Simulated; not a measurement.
# A ladder of settings on 1T-PtSe2, 1 layer, Te on Se sites (48 atoms)

One fixed geometry of 1T-PtSe2, 1 layer, Te on Se sites (48 atoms) is solved on a ladder of settings. A setting counts as converged where the r.m.s. difference of forces stays under 1 % of the r.m.s. force.

Method: Kohn-Sham DFT, PBE, PAW (set soft_2, large core), plane waves.

## Step 1: Starting point

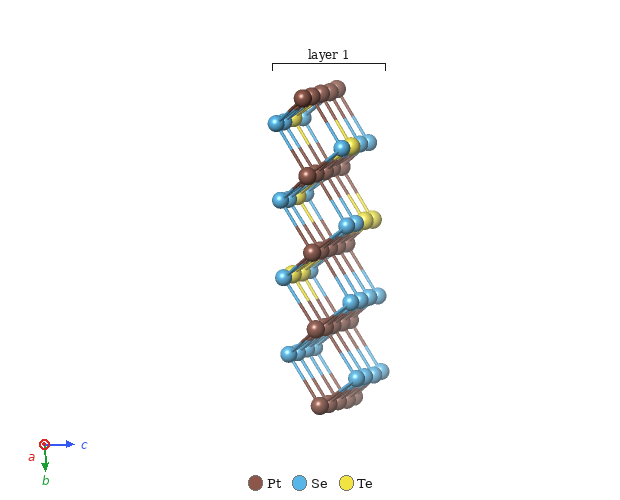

Start, viewed from the side, with the c axis across the page; platinum brown, selenium blue, tellurium yellow. Some periodic images of atoms are drawn too.

The cell holds 48 atoms: 16 Pt, 25 Se and 7 Te. Cell: a = 14.920 Å, b = 14.920 Å, c = 14.600 Å, α = 90.0°, β = 90.0°, γ = 120.0°. It derives from PtSe2 (1T-PtSe2) and Te2Pt. 1 layer of 1T-PtSe2 (a = 3.73 Å), 4 x 4 cells; 12 Å of vacuum; 7 of 32 Se replaced by Te at random; not relaxed, displaced by a Gaussian of 0.02 Å. Vacuum lies along c.

Before any run, some limits are plain. Only the Γ point is sampled, in a cell whose shortest periodic width is 13 Å. No spin–orbit coupling is included, so levels derived from the heavy atoms are approximate.

## Step 2: Plane-wave single point

This run is the reference for what follows, at a cutoff of 420 eV.

The input, input.yaml:

```yaml
crystal:
  lattice:
    - [14.92, 0.0, 0.0]
    - [-7.46, 12.9211, 0.0]
    - [0.0, 0.0, 14.6]
  atoms:
    - { symbol: Pt, position: [0.00014, 0.99825, 0.49907] }
    - { symbol: Se, position: [0.08546, 0.16947, 0.58946] }
    - { symbol: Se, position: [0.16794, 0.08659, 0.41497] }
    - { symbol: Pt, position: [0.99905, 0.25091, 0.49988] }
    - { symbol: Te, position: [0.08504, 0.41986, 0.5888] }
    - { symbol: Se, position: [0.1671, 0.3333, 0.41049] }
    - { symbol: Pt, position: [0.99985, 0.50007, 0.50137] }
    - { symbol: Se, position: [0.08409, 0.66816, 0.59179] }
    - { symbol: Se, position: [0.16592, 0.58377, 0.4101] }
    - { symbol: Pt, position: [0.99864, 0.74902, 0.4995] }
    - { symbol: Se, position: [0.08105, 0.91398, 0.58828] }
    - { symbol: Se, position: [0.16806, 0.83378, 0.41149] }
    - { symbol: Pt, position: [0.25214, 0.00076, 0.50288] }
    - { symbol: Se, position: [0.33294, 0.16661, 0.58823] }
    - { symbol: Te, position: [0.41683, 0.08, 0.41112] }
    - { symbol: Pt, position: [0.24801, 0.24777, 0.49701] }
    - { symbol: Te, position: [0.33182, 0.41627, 0.58953] }
    - { symbol: Te, position: [0.41704, 0.33368, 0.41055] }
    - { symbol: Pt, position: [0.24971, 0.50101, 0.49962] }
    - { symbol: Se, position: [0.33351, 0.66499, 0.59018] }
    - { symbol: Te, position: [0.41789, 0.58222, 0.41169] }
    - { symbol: Pt, position: [0.25168, 0.74998, 0.5005] }
    - { symbol: Se, position: [0.33442, 0.91771, 0.5919] }
    - { symbol: Se, position: [0.41733, 0.83153, 0.41285] }
    - { symbol: Pt, position: [0.4984, 0.99812, 0.50191] }
    - { symbol: Te, position: [0.58492, 0.16662, 0.58823] }
    - { symbol: Se, position: [0.66709, 0.08514, 0.40843] }
    - { symbol: Pt, position: [0.49983, 0.25031, 0.50087] }
    - { symbol: Se, position: [0.583, 0.41711, 0.58831] }
    - { symbol: Se, position: [0.67032, 0.3369, 0.41003] }
    - { symbol: Pt, position: [0.50104, 0.49991, 0.50111] }
    - { symbol: Se, position: [0.58206, 0.66733, 0.58913] }
    - { symbol: Te, position: [0.66654, 0.58063, 0.40932] }
    - { symbol: Pt, position: [0.49932, 0.7507, 0.49841] }
    - { symbol: Se, position: [0.58196, 0.91548, 0.58994] }
    - { symbol: Se, position: [0.6676, 0.83565, 0.411] }
    - { symbol: Pt, position: [0.74895, 0.99969, 0.49926] }
    - { symbol: Se, position: [0.83135, 0.16547, 0.58574] }
    - { symbol: Se, position: [0.91737, 0.08292, 0.41102] }
    - { symbol: Pt, position: [0.75217, 0.25004, 0.4993] }
    - { symbol: Se, position: [0.83586, 0.41759, 0.58783] }
    - { symbol: Se, position: [0.91669, 0.3323, 0.4115] }
    - { symbol: Pt, position: [0.75121, 0.50064, 0.50034] }
    - { symbol: Se, position: [0.831, 0.66665, 0.58674] }
    - { symbol: Se, position: [0.91693, 0.58418, 0.40797] }
    - { symbol: Pt, position: [0.74756, 0.7497, 0.50069] }
    - { symbol: Se, position: [0.83182, 0.91395, 0.59151] }
    - { symbol: Se, position: [0.91173, 0.83336, 0.41007] }
kpoints:
  mp_grid: { grid: [1, 1, 1] }
hamiltonian:
  xc: pbe
  pseudopotentials: { kind: paw, core: large }
scf:
  occupations: { method: gaussian, width: 0.025 }
output:
  forces: true
  populations: intrinsic
  dos:
    method: { smearing: { sigma: 0.08 } }
    de: 0.1
    projected:
      site_lists:
        Pt: [Pt]
        Se: [Se]
        Te: [Te]
        layer_1: [0, 1, 2, 3, 4, 5, 6, 7, 8, 9, 10, 11, 12, 13, 14, 15, 16, 17, 18, 19, 20, 21, 22, 23, 24, 25, 26, 27, 28, 29, 30, 31, 32, 33, 34, 35, 36, 37, 38, 39, 40, 41, 42, 43, 44, 45, 46, 47]
  eigenvalues: true
  write_density: true
  write_potential: true
  volumetric_format: npy
```

Run with:

```bash
$ dft run input.yaml --threads 4 --pin off --max-ram 8192MiB --backend cpu --events-out ev --progress --plain --runs-dir out
```

Numbers of over 12 decimals in the logs are rounded to 6 here.

Log:

```text
Engine: dft, aarch64-unknown-linux-gnu
Pseudopotentials: kind: paw
Pseudopotential: Pt, paw, valence charge 18, recommended cutoff 420 eV (normal), Pt.paw
Pseudopotential: Se, paw, valence charge 6, recommended cutoff 420 eV (normal), Se.paw#standard-large-core
Pseudopotential: Te, paw, valence charge 6, recommended cutoff 420 eV (normal), Te.paw#standard-large-core
[... 5 lines on functional and potentials left out ...]
Crystal: 48 atoms, lattice volume = 2814.629 Å³
Basis set: ecut = 420 eV, 54931 PW (Γ), exchange–correlation on 200×200×200 points (8 copies of the dense FFT grid, shifted against one another)
Bands: 288, of which v1, the nominal top of the filled ones, is band 240 counted from 1 (239 counted from 0)
Symmetry: 1 space group operations
Space group: P1 (ITA 1), of the structure as read, at distance tolerance 1.4e-4 Å
k-points: 1
[... 7 lines on functional and potentials left out ...]
Initial density: superposition of atomic densities (neutral atoms: chi_scale 0, normalization atom)
Initial wavefunctions: pseudopotential atomic-orbital guess
Functional: x = pbe(κ = 0.804, μ = 0.219515), c = pbe(β = 0.066725)
SCF iter   1: F=—  HF=-299464.803842 eV  |F-HF|=—  |Δ(HF+E_count)|=         —  Δρ=4.82e-2  dr2=6.65e1  ethr=3.10e-3  ⟨swp⟩=10.0  Hψ=1634  notcnv=0  defer=6
preconditioner: auto → Resta (q_TF=auto, 2.032 Å⁻¹)  ε∞=3.7  [insulator: Δε(μ)=1.383 eV  Ē_g=8.019 eV  σ=0.025 eV  W_gap=1.00  n_scr=404 (ndim 8)  ℏωp=13.1 eV  f_vac=0.569  D(μ)=0.00/eV (n_scr^D=0)  ε∞_Penn≈3.7  vacuum switching on, ρ_ref=4.7e-3 e/Å³]
SCF iter   2: F=—  HF=-299456.364546 eV  |F-HF|=—  |Δ(HF+E_count)|=    8.44e0  Δρ=2.09e-2  dr2=2.12e1  ethr=3.10e-3  ⟨swp⟩=4.0  Hψ=679  notcnv=0  defer=36
SCF iter   3: F=—  HF=-299452.840087 eV  |F-HF|=—  |Δ(HF+E_count)|=    3.52e0  Δρ=1.08e-2  dr2=1.61e0  ethr=3.10e-3  ⟨swp⟩=3.0  Hψ=486  notcnv=0  defer=36
SCF iter   4: F=—  HF=-299452.708668 eV  |F-HF|=—  |Δ(HF+E_count)|=   1.31e-1  Δρ=3.41e-3  dr2=1.25e0  ethr=3.35e-4  ⟨swp⟩=5.0  Hψ=601  notcnv=0  defer=36
SCF iter   5: F=—  HF=-299452.545247 eV  |F-HF|=—  |Δ(HF+E_count)|=   1.63e-1  Δρ=7.68e-4  dr2=2.36e-2  ethr=2.60e-4  ⟨swp⟩=3.0  Hψ=380  notcnv=0  defer=36
SCF iter   6: F=—  HF=-299452.562383 eV  |F-HF|=—  |Δ(HF+E_count)|=   1.71e-2  Δρ=7.17e-4  dr2=2.42e-2  ethr=4.91e-6  ⟨swp⟩=3.0  Hψ=495  notcnv=0  defer=36
SCF iter   7: F=—  HF=-299452.560791 eV  |F-HF|=—  |Δ(HF+E_count)|=   1.59e-3  Δρ=2.20e-4  dr2=2.75e-3  ethr=4.91e-6  ⟨swp⟩=3.0  Hψ=417  notcnv=0  defer=36
SCF iter   8: F=—  HF=-299452.561498 eV  |F-HF|=—  |Δ(HF+E_count)|=   7.06e-4  Δρ=1.22e-4  dr2=1.17e-3  ethr=5.72e-7  ⟨swp⟩=3.0  Hψ=517  notcnv=0  defer=36
SCF iter   9: F=—  HF=-299452.561471 eV  |F-HF|=—  |Δ(HF+E_count)|=   2.65e-5  Δρ=5.65e-5  dr2=2.06e-4  ethr=2.43e-7  ⟨swp⟩=3.0  Hψ=411  notcnv=0  defer=36
SCF iter  10: F=—  HF=-299452.561500 eV  |F-HF|=—  |Δ(HF+E_count)|=   2.91e-5  Δρ=2.25e-5  dr2=2.04e-5  ethr=4.28e-8  ⟨swp⟩=3.0  Hψ=427  notcnv=0  defer=36
SCF iter  11: F=—  HF=-299452.560528 eV  |F-HF|=—  |Δ(HF+E_count)|=   9.72e-4  Δρ=1.31e-5  dr2=1.22e-5  ethr=4.24e-9  ⟨swp⟩=2.0  Hψ=501  notcnv=0  defer=36
SCF iter  12: F=—  HF=-299452.560528 eV  |F-HF|=—  |Δ(HF+E_count)|=   2.65e-7  Δρ=4.19e-6  dr2=6.32e-7  ethr=2.54e-9  ⟨swp⟩=3.0  Hψ=382  notcnv=0  defer=36
SCF iter  13: F=—  HF=-299452.560528 eV  |F-HF|=—  |Δ(HF+E_count)|=   2.52e-7  Δρ=2.16e-6  dr2=3.70e-7  ethr=1.32e-10  ⟨swp⟩=3.0  Hψ=488  notcnv=0  defer=36
SCF iter  14: F=—  HF=-299452.560528 eV  |F-HF|=—  |Δ(HF+E_count)|=   4.46e-8  Δρ=1.09e-6  dr2=1.02e-7  ethr=2.08e-11  ⟨swp⟩=22.0  Hψ=3043  notcnv=0
SCF iter  15: F=-299452.560528 eV  HF=-299452.560528 eV  |F-HF|=2.21e-9  |Δ(HF+E_count)|=   5.12e-9  Δρ=3.60e-7  dr2=6.12e-9  ethr=2.08e-11  ⟨swp⟩=12.0  Hψ=2114  notcnv=0
SCF 1 converged in 15 iterations: F = -299452.560528 eV  dr2 = 6.12e-9
  greatest PAW one-centre occupation: 1.000 electrons in one spin orbital (limit 2), on the Pt atom at site 30 (counted from 0), in its partial waves of l = 0
WARN: The output density's exchange-correlation potential varies sharply where the density is thin. Do not read a vacuum level from v_tot or v_xc, or from such a field of the output density. On a cell that repeats whose density bears no net charge and no dipole along the vacuum's axis use v_es (v_loc + v_h of the components); [...]
SCF converged after 15 iterations
Free energy (F): -299452.560528 eV
Harris-Foulkes:  -299452.560528 eV  (|F-HF|=2.21e-9)
Internal energy: -299452.560528 eV  (E = F + TS)
E sigma→0 (E₀):  -299452.560528 eV
Fermi energy:    0.986800 eV
--- Per-component energies (eV) ---
  E_band       = -9795.931990
  E_kinetic    = 13228.815658
  E_local      = -196112.984267  (includes V_loc(G=0)·N_el)
  E_nonlocal   = 4793.159857
  E_hartree    = 90313.940313
  E_xc         = -11433.875936
  E_vxc        = -7476.954868  (∫ρ·V_xc dr)
  E_paw        = -237452.609381  (= ΣΔE_a)
  E_vpaw       = -4855.842792  (= ΣTr[D̂ρ^β])
  E_aug_tail   = 0.003252  (compensation charges beyond the density's cutoff)
  E_ewald      = 37210.989976
  E_smearing   = -0.000000  (= −TS)
  E_closure    = 0.000000  (closes the sum)
  Σ components = -299452.560528   (vs F -299452.560528, Δ=0.00e0)
--- Forces (eV/Å), atoms counted from 1 ---
  atom   1  Pt    -0.48090598     0.36542607     0.53795554
  atom   2  Se    -0.46658164    -0.70487978     0.44730680
  atom   3  Se     0.12939323    -1.38124965    -1.25418846
  atom   4  Pt     0.50239865    -1.13599582    -0.42502639
  atom   5  Te    -0.45292278    -0.72102974     3.08173663
  atom   6  Se    -0.40536133     0.01072417    -0.48207715
  atom   7  Pt    -0.93580426     0.94218080    -1.17112746
  atom   8  Se    -0.10843649     0.04065534    -0.11150835
  atom   9  Se    -0.30102541     0.26587344    -0.43070654
  atom  10  Pt     0.05599888     0.16878263    -0.27671927
  atom  11  Se    -0.11931843     0.03706572     0.60236575
  atom  12  Se    -0.07074813    -0.05817210    -0.03218504
  atom  13  Pt    -1.43240912    -0.85609728     0.19573186
  atom  14  Se    -0.07628942     0.10512006     0.59137204
[...]
atom  47  Se    -0.11946611     0.66983304     0.08763663
  atom  48  Se     0.56923043    -0.05531246    -0.17033561
  max |Σ_I F_I| component: 8.57e-6 eV/Å
--- Band table (eV) ---
  k-point 0: bands = ["-98.4881", "-98.4789", "-98.4684", "-98.4445", [... 272 levels ...], "5.2715", "5.4537", "5.5016", "5.5289", "5.5474", "5.6153", "5.6438", "5.9083", "5.9403", "5.9599", "5.9738", "5.9895"]
--- intrinsic populations: 48 sites ---
  site symbol       q [e]
     0     Pt     17.4255
     1     Se      6.3619
     2     Se      6.3114
[...]
47     Se      6.2810
  spilling = 0.000000 (of n_electrons = 480.000000)
```

Wall time 48 s (4 threads of Arm Neoverse V1, shared host); peak memory 2.7 GiB; 3.1 min of CPU time.

The column dr2 measures how far the density is from self-consistency, as an energy; F and HF (Harris–Foulkes) agree once it is small.

The program notes that potentials were chosen by core size and the exchange-correlation potential is rough where the density is thin.

Read from the output:

```yaml
free_energy: -299452.5605 eV
free_energy_per_atom: -6238.5950 eV/atom
scf_cycles: 15
r_m_s_force_component: 0.8278 eV/Å
longest_force: 3.278 eV/Å
fermi_energy: 0.9868 eV
spacing_of_highest_filled_and_lowest_empty_level: 0.9922 eV
potential_in_mid_vacuum_over_the_fermi_level: 4.75 eV
potential_4p5_a_over_the_upper_face: 4.756 eV
potential_4p5_a_under_the_lower_face: 4.744 eV
```

The r.m.s. force component of 0.83 eV/Å sets the scale for the differences below.

## Step 3: Dispersion D3(BJ)

Semilocal functionals miss long-range dispersion, so a term for it is added. Such a term doesn't depend on the density, so the levels stay.

This step: Kohn-Sham DFT, PBE+D3(BJ), PAW (set soft_2, large core), plane waves.

input.yaml, the sections that differ from step 2:

```yaml
hamiltonian:
  xc: pbe
  pseudopotentials: { kind: paw, core: large }
  dispersion: d3bj
output:
  forces: true
  populations: true
  dos:
    method: { smearing: { sigma: 0.1 } }
    de: 0.1
    projected:
      site_lists:
        Pt: [Pt]
        Se: [Se]
        Te: [Te]
        layer_1: [0, 1, 2, 3, 4, 5, 6, 7, 8, 9, 10, 11, 12, 13, 14, 15, 16, 17, 18, 19, 20, 21, 22, 23, 24, 25, 26, 27, 28, 29, 30, 31, 32, 33, 34, 35, 36, 37, 38, 39, 40, 41, 42, 43, 44, 45, 46, 47]
  eigenvalues: true
# crystal, kpoints, scf: as in step 2
```

Log:

```text
[...]
Crystal: 48 atoms, lattice volume = 2814.629 Å³
Basis set: ecut = 420 eV, 54931 PW (Γ), exchange–correlation on 200×200×200 points (8 copies of the dense FFT grid, shifted against one another)
Bands: 288, of which v1, the nominal top of the filled ones, is band 240 counted from 1 (239 counted from 0)
Symmetry: 1 space group operations
[...]
k-points: 1
[...]
SCF iter   1: F=—  HF=-299480.128897 eV  |F-HF|=—  |Δ(HF+E_count)|=         —  Δρ=4.82e-2  dr2=6.65e1  ethr=3.10e-3  ⟨swp⟩=10.0  Hψ=1634  notcnv=0  defer=6
[...]
SCF iter  14: F=—  HF=-299467.885583 eV  |F-HF|=—  |Δ(HF+E_count)|=   4.48e-8  Δρ=1.09e-6  dr2=1.01e-7  ethr=2.08e-11  ⟨swp⟩=15.0  Hψ=1763  notcnv=0
SCF iter  15: F=-299467.885583 eV  HF=-299467.885583 eV  |F-HF|=1.98e-9  |Δ(HF+E_count)|=   5.12e-9  Δρ=3.60e-7  dr2=6.13e-9  ethr=2.08e-11  ⟨swp⟩=5.0  Hψ=874  notcnv=0
SCF 1 converged in 15 iterations: F = -299467.885583 eV  dr2 = 6.13e-9
[...]
SCF converged after 15 iterations
Free energy (F): -299467.885583 eV
[...]
Internal energy: -299467.885583 eV  (E = F + TS)
E sigma→0 (E₀):  -299467.885583 eV
Fermi energy:    0.986800 eV
[...]
Σ components = -299467.885583   (vs F -299467.885583, Δ=0.00e0)
--- Forces (eV/Å), atoms counted from 1 ---
  atom   1  Pt    -0.47924540     0.36932698     0.53818425
  atom   2  Se    -0.46436887    -0.70326646     0.37249617
  atom   3  Se     0.13000702    -1.37766401    -1.18359851
  atom   4  Pt     0.50576127    -1.13404765    -0.42529249
[...]
atom  48  Se     0.57004833    -0.05575497    -0.09754931
  max |Σ_I F_I| component: 5.53e-5 eV/Å
--- Band table (eV) ---
[...]
--- Löwdin populations: 48 sites ---
  site symbol       q [e]
     0     Pt     17.3662
     1     Se      6.2741
     2     Se      6.2259
[...]
47     Se      6.1976
  spilling = 0.008056 (of n_electrons = 480.000000)
```

Run time: 41 s. Hardware: 4 threads; peak memory 2.7 GiB; 2.6 min of CPU time.

Forces differ from the reference by 36 meV/Å r.m.s., 4.4 % of their size.

## Step 4: Cutoff 300 eV

A lower cutoff means fewer plane waves; the question is what that does to the forces. It goes from 420 to 300 eV.

This step: Kohn-Sham DFT, PBE, PAW (set soft_2, large core), plane waves.

input.yaml, as its differences from that of step 3:

```diff
@@ -12,3 +12,2 @@
   pseudopotentials: { kind: paw, core: large }
-  dispersion: d3bj
 scf:
@@ -19,3 +18,3 @@
   dos:
-    method: { smearing: { sigma: 0.1 } }
+    method: { smearing: { sigma: 0.08 } }
     de: 0.1
@@ -28 +27,3 @@
   eigenvalues: true
+basis:
+  ecutwfc: "300 eV"
```

Log:

```text
Warning: basis.ecutwfc = 300 eV is below the records' recommended 420 eV, and the density's cutoff is lower with it unless basis.ecutrho_ratio is high enough to keep the records' density cutoff: compare with a run at a higher cutoff
[...]
Crystal: 48 atoms, lattice volume = 2814.629 Å³
Basis set: ecut = 300 eV, 33197 PW (Γ), exchange–correlation on 180×180×180 points (8 copies of the dense FFT grid, shifted against one another)
Bands: 288, of which v1, the nominal top of the filled ones, is band 240 counted from 1 (239 counted from 0)
Symmetry: 1 space group operations
[...]
k-points: 1
[...]
SCF iter   1: F=—  HF=-299461.182824 eV  |F-HF|=—  |Δ(HF+E_count)|=         —  Δρ=4.84e-2  dr2=6.80e1  ethr=3.10e-3  ⟨swp⟩=9.0  Hψ=1526  notcnv=0  defer=13
[...]
SCF iter  14: F=-299448.517804 eV  HF=-299448.517804 eV  |F-HF|=1.11e-8  |Δ(HF+E_count)|=   1.48e-8  Δρ=1.03e-6  dr2=4.13e-8  ethr=2.08e-11  ⟨swp⟩=16.0  Hψ=1780  notcnv=0
SCF 1 converged in 14 iterations: F = -299448.517804 eV  dr2 = 4.13e-8
[...]
SCF converged after 14 iterations
Free energy (F): -299448.517804 eV
[...]
Internal energy: -299448.517804 eV  (E = F + TS)
E sigma→0 (E₀):  -299448.517804 eV
Fermi energy:    0.986798 eV
[...]
--- Forces (eV/Å), atoms counted from 1 ---
  atom   1  Pt    -0.47992260     0.36363241     0.53468999
  atom   2  Se    -0.46814932    -0.70615950     0.47794626
  atom   3  Se     0.12733752    -1.37594062    -1.27729545
  atom   4  Pt     0.50065283    -1.15948967    -0.43993820
  atom   5  Te    -0.45085821    -0.71514985     3.14494182
  atom   6  Se    -0.40379948     0.00975770    -0.50831399
  atom   7  Pt    -0.95287859     0.94909242    -1.17762290
  atom   8  Se    -0.10886836     0.04196321    -0.08058711
  atom   9  Se    -0.30349169     0.26667310    -0.46024598
  atom  10  Pt     0.05784004     0.16966929    -0.27534375
  atom  11  Se    -0.12226768     0.03505578     0.63088969
  atom  12  Se    -0.07116322    -0.05892255    -0.06115383
  atom  13  Pt    -1.45099892    -0.86632846     0.21262916
  atom  14  Se    -0.07572371     0.10291212     0.61724365
[...]
atom  47  Se    -0.11910498     0.67168453     0.11843149
  atom  48  Se     0.56850488    -0.05276873    -0.19770533
  max |Σ_I F_I| component: 4.04e-5 eV/Å
--- Band table (eV) ---
[...]
--- Löwdin populations: 48 sites ---
  site symbol       q [e]
     0     Pt     17.3681
     1     Se      6.2744
     2     Se      6.2261
[...]
47     Se      6.1976
  spilling = 0.007979 (of n_electrons = 480.000000)
```

Run time: 25 s. Hardware: 4 threads; peak memory 1.9 GiB.

The program notes that the cutoff lies under the one recommended for these potentials.

Forces differ from the reference by 21 meV/Å r.m.s., 2.5 % of their size, over a tolerance of 1 %; the energy by +84 meV/atom. The setting is coarser than the default on purpose.

## Step 5: Functional PBEsol

PBEsol restores the gradient expansion of exchange for slowly varying densities and usually gives shorter bonds in solids than PBE.

This step: Kohn-Sham DFT, PBEsol, PAW (set soft_2, large core), plane waves.

input.yaml, as its differences from that of step 4:

```diff
@@ -10,3 +10,3 @@
 hamiltonian:
-  xc: pbe
+  xc: pbesol
   pseudopotentials: { kind: paw, core: large }
@@ -18,3 +18,3 @@
   dos:
-    method: { smearing: { sigma: 0.08 } }
+    method: { smearing: { sigma: 0.1 } }
     de: 0.1
@@ -27,3 +27 @@
   eigenvalues: true
-basis:
-  ecutwfc: "300 eV"
```

Log:

```text
[...]
Crystal: 48 atoms, lattice volume = 2814.629 Å³
Basis set: ecut = 420 eV, 54931 PW (Γ), exchange–correlation on 200×200×200 points (8 copies of the dense FFT grid, shifted against one another)
Bands: 288, of which v1, the nominal top of the filled ones, is band 240 counted from 1 (239 counted from 0)
Symmetry: 1 space group operations
[...]
k-points: 1
[...]
SCF iter   1: F=—  HF=-295567.887388 eV  |F-HF|=—  |Δ(HF+E_count)|=         —  Δρ=4.89e-2  dr2=6.81e1  ethr=3.10e-3  ⟨swp⟩=8.0  Hψ=1477  notcnv=0  defer=14
[...]
SCF iter  14: F=—  HF=-295554.224746 eV  |F-HF|=—  |Δ(HF+E_count)|=   2.12e-8  Δρ=1.56e-6  dr2=1.81e-7  ethr=2.88e-10  ⟨swp⟩=2.0  Hψ=402  notcnv=0  defer=36
SCF iter  15: F=-295554.224746 eV  HF=-295554.224746 eV  |F-HF|=1.28e-9  |Δ(HF+E_count)|=   2.58e-8  Δρ=6.30e-7  dr2=2.44e-8  ethr=2.08e-11  ⟨swp⟩=17.0  Hψ=1508  notcnv=0
SCF 1 converged in 15 iterations: F = -295554.224746 eV  dr2 = 2.44e-8
[...]
SCF converged after 15 iterations
Free energy (F): -295554.224746 eV
[...]
Internal energy: -295554.224746 eV  (E = F + TS)
E sigma→0 (E₀):  -295554.224746 eV
Fermi energy:    0.901711 eV
[...]
Σ components = -295554.224746   (vs F -295554.224746, Δ=0.00e0)
--- Forces (eV/Å), atoms counted from 1 ---
  atom   1  Pt    -0.46305306     0.35373297     0.52179470
  atom   2  Se    -0.44989806    -0.67576939    -0.01034433
  atom   3  Se     0.11970771    -1.32909812    -0.78174823
  atom   4  Pt     0.48697647    -1.10572532    -0.42008196
[...]
atom  48  Se     0.54794240    -0.05209446     0.28886171
  max |Σ_I F_I| component: 4.06e-5 eV/Å
--- Band table (eV) ---
[...]
--- Löwdin populations: 48 sites ---
  site symbol       q [e]
     0     Pt     17.3758
     1     Se      6.2659
     2     Se      6.2187
[...]
47     Se      6.1910
  spilling = 0.008169 (of n_electrons = 480.000000)
```

It took 38 s on 4 threads; peak memory 2.7 GiB.

Forces differ from the reference by 228 meV/Å r.m.s., 28 % of their size; the gap by -0.022 eV.

(Continued in part 2 of 2.)

[Logs are printed without paths, hosts, clocks, repeated set-up lines and the standing remarks that a program may print on its own settings, such as how far it seeks lower states.]

[Hosts, paths, dates, database ids (printed as entryN), source tags and the programs' standing remarks are cut or masked in the printed files.]
